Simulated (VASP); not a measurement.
# Electron bands of 1T-PbI₂ bilayer

1T-PbI₂ bilayer; a = 4.556 Å in the plane. These bands were computed with r²SCAN in VASP (a plane-wave cutoff of 350 eV and 9 × 9 × 1 k-points). Dots are the computed points. Zero is the top of the valence band.

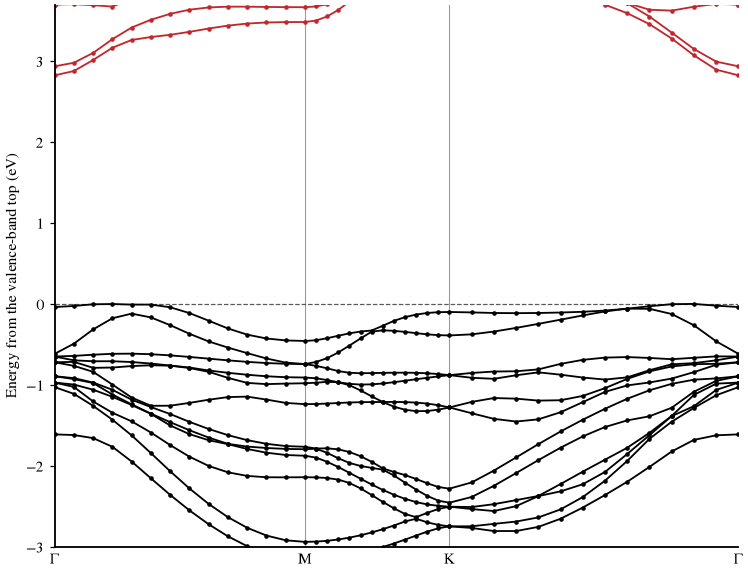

Along this path the valence-band top lies between Γ and K (about 15 % of the way from Γ) and the conduction-band bottom at Γ. The gap between them is 2.82 eV and indirect; the smallest vertical gap is 2.86 eV, at Γ. Another maximum, between Γ and M (about 23 % of the way from Γ), lies only 1 meV lower. Spin–orbit coupling is left out.

Measured cost: 6.1 min on 4 MPI ranks of Intel Xeon Platinum 8259CL at 2.50GHz (Skylake/Cascade Lake), shared host (VASP, SCF and bands, r2SCAN+rVV10, PbI2, 6 atoms, k-mesh 9×9×1, cutoff 350 eV).
